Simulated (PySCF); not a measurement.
# BeH2 (beryllium dihydride) at BP86/ANO-RCC-MB (sfX2C)

Wanted: a structure relaxation of BeH2 (beryllium dihydride). 

The calculation is run with PySCF 2.14.0.

1 further run of the same task is left out (set aside as unsound or not needed).

## Step 1: Starting point

The species is BeH2 (3 atoms), meant as a singlet with charge 0. As SMILES, `[BeH2]`. Geometry: a GFN2-xTB relaxation, a rough one for these elements and not checked as a minimum. The run starts from this shape.

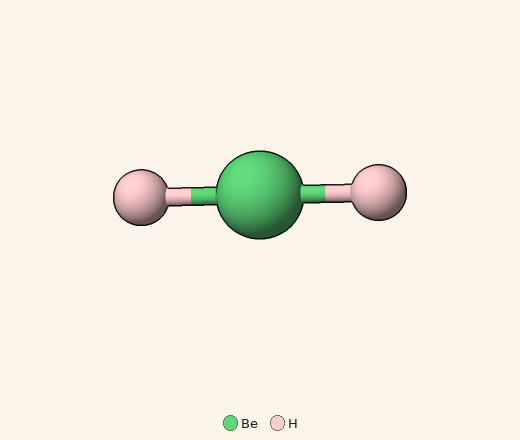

Viewed from a chosen angle; beryllium green, hydrogen pink.

## Step 2: A structure relaxation at BP86/ANO-RCC-MB (sfX2C)

Contents of calc.py:

```python
from pyscf import gto, dft
from pyscf.geomopt.geometric_solver import kernel as optimise

mol = gto.Mole()
mol.atom = '''
Be     0.000610    -0.000320     0.000290
H      0.710620     0.942160     0.493580
H     -0.711220    -0.941840    -0.493870
'''
mol.max_memory = 1860
mol.charge = 0
mol.basis = 'ano-rcc-mb'
mol.verbose = 3
mol.build()

mf = dft.RKS(mol, xc='bp86')
mf = mf.sfx2c1e()
mf.grids.level = 4
mf.conv_tol = 1e-10
converged, mol_eq = optimise(mf, maxsteps=60, convergence_set='GAU_TIGHT')
print('converged:', converged)
print(mol_eq.tostring())

mf.reset(mol_eq)
mol = mol_eq
mf.kernel()
if not mf.converged:
    mf = mf.newton().run(mf.mo_coeff, mf.mo_occ)
energy = mf.e_tot
print('E(%s) = %.9f' % ('BP86', energy))
```

On the command line:

```bash
$ OMP_NUM_THREADS=1 python calc.py
```

Standard output:

```text
convergence_set           GAU_TIGHT
maxiter                   60
----------------------------------------------------------
Custom engine selected.
Bonds will be generated from interatomic distances less than 1.20 times sum of covalent radii
9 internal coordinates being used (instead of 9 Cartesians)
Internal coordinate system (atoms numbered from 1):
Distance 1-2
Distance 1-3
LinearAngleX 2-1-3
LinearAngleY 2-1-3
Translation-X 1-3
Translation-Y 1-3
Translation-Z 1-3
Rotation-A 1-3
Rotation-B 1-3
Rotation-C 1-3
> ===== Optimization Info: ====
> Job type: Energy minimization
> Maximum number of optimization cycles: 60
> Initial / maximum trust radius (Angstrom): 0.100 / 0.300
> Convergence Criteria:
> Will converge when all 5 criteria are reached:
>  |Delta-E| < 1.00e-06
>  RMS-Grad  < 1.00e-05
>  Max-Grad  < 1.50e-05
>  RMS-Disp  < 4.00e-05
>  Max-Disp  < 6.00e-05
> === End Optimization Info ===

Geometry optimization cycle 1
Cartesian coordinates (Angstrom)
 Atom        New coordinates             dX        dY        dZ
  Be   0.000610  -0.000320   0.000290    0.000000  0.000000  0.000000
   H   0.710620   0.942160   0.493580    0.000000  0.000000  0.000000
   H  -0.711220  -0.941840  -0.493870    0.000000  0.000000  0.000000

WARN: Mole.unit (angstrom) is changed to Bohr

converged SCF energy = -15.8739011171364
[... 7 lines left out ...]
Step    0 : Gradient = 3.779e-02/4.643e-02 (rms/max) Energy = -15.8739011171
[... 8 lines left out ...]
converged SCF energy = -15.8845826381965
[... 16 lines left out ...]
converged SCF energy = -15.8846203512269
[... 16 lines left out ...]
converged SCF energy = -15.8846223126886
[... 16 lines left out ...]
converged SCF energy = -15.8846223160937
[... 16 lines left out ...]
converged SCF energy = -15.8846223186403
[... 10 lines left out ...]
Geometry optimization cycle 7
Cartesian coordinates (Angstrom)
 Atom        New coordinates             dX        dY        dZ
  Be   0.000004  -0.000001   0.000000   -0.000021  0.000021 -0.000009
   H   0.784978   1.040103   0.545151    0.000007 -0.000019 -0.000001
   H  -0.784973  -1.040102  -0.545151    0.000014 -0.000001  0.000009
converged SCF energy = -15.8846223188723
--------------- sfX2C1eRKS_Scanner gradients ---------------
         x                y                z
0 Be    -0.0000000641    -0.0000002493    -0.0000000637
1 H     0.0000006912     0.0000010734     0.0000005342
2 H    -0.0000006271    -0.0000008241    -0.0000004705
----------------------------------------------
cycle 7: E = -15.8846223189  dE = -2.31974e-10  norm(grad) = 1.81098e-06
Step    6 : Displace = 2.342e-05/3.092e-05 (rms/max) Trust = 3.000e-01 (=) Grad = 1.046e-06/1.384e-06 (rms/max) E (change) = -15.8846223189 (-2.320e-10) Quality = 1.240
Hessian Eigenvalues: 4.69756e-02 5.00000e-02 5.00000e-02 ... 1.59997e-01 1.92394e-01 1.97533e-01
Converged! =D

converged: True
Be          0.00000387       -0.00000078        0.00000025
H           0.78497838        1.04010313        0.54515087
H          -0.78497265       -1.04010161       -0.54515110
converged SCF energy = -15.8846223188723
E(BP86) = -15.884622319
```

Run time: 6 s. Hardware: 1 thread of Arm Neoverse V1, shared host; peak memory 0.19 GiB.

Steps, from the record of the run:

| step | energy from the first frame kept (eV) | largest force (eV/Å) |
| --- | --- | --- |
| 0 | 0.0000 | 2.3873 |
| 1 | -0.2907 | 0.1244 |
| 2 | -0.2917 | 0.0274 |
| 3 | -0.2917 | 0.0009 |
| 4 | -0.2917 | 0.0006 |
| 5 | -0.2917 | 0.0002 |
| 6 | -0.2917 | 0.0001 |

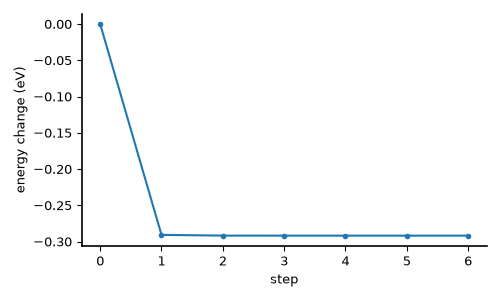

Energy along the run.

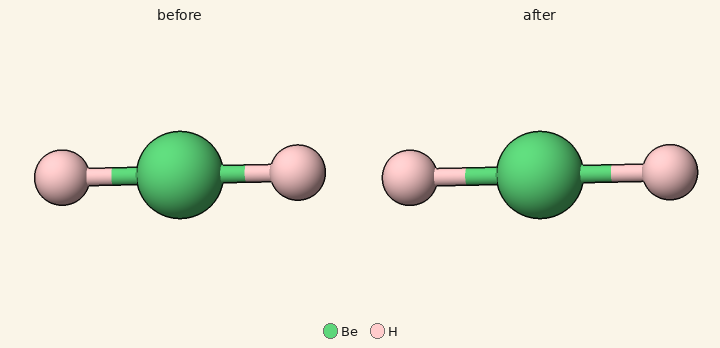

Before and after, at one scale.

After the run. Bond lengths: Be1–H2 1.413 Å, Be1–H3 1.413 Å. Angles: H2–Be1–H3 180.0°.

## Step 3: Summary of results

At BP86/ANO-RCC-MB (sfX2C):

| quantity | value |
| --- | --- |
| total energy at the end | -15.88462 Eh |
| dipole moment | 0.00 D |
| HOMO energy | -8.27 eV |
| LUMO energy | -2.35 eV |
| HOMO–LUMO gap | 5.91 eV |

At the final geometry: Bond lengths: Be1–H2 1.413 Å, Be1–H3 1.413 Å. Angles: H2–Be1–H3 180.0°. The optimisation took 6 steps and changed the energy by -0.292 eV.
